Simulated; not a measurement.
# Electron bands of CdO

A single layer of CdO with a hexagonal cell, flat, with a = 3.658 Å in the plane. The plot shows bands calculated with the PBE functional (a plane-wave cutoff of 420 eV and 6 × 6 × 1 k-points). Dots are the computed points. Zero is the top of the valence band.

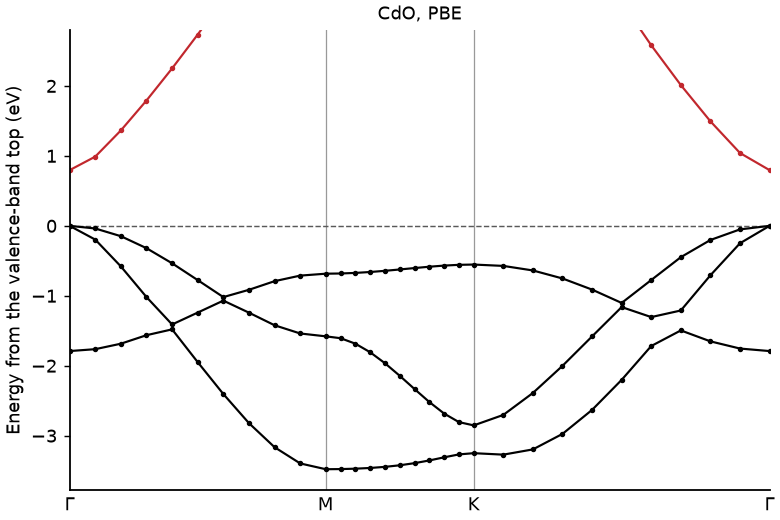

## Exercises

1. Where on the path does the valence band peak?
2. Where does the lowest empty state lie?
3. Is the gap on this path direct, and how large is it?

## Answers

1. At Γ.
2. At Γ.
3. Direct, 0.80 eV.

PBE as a rule gives too small a gap, so the measured one is probably larger. Spin–orbit coupling isn't included.

The run (SCF and bands, PBE, CdO, 2 atoms, k-mesh 6×6×1, cutoff 420 eV) took 2.5 s on 4 threads of Arm Neoverse V1, shared host.
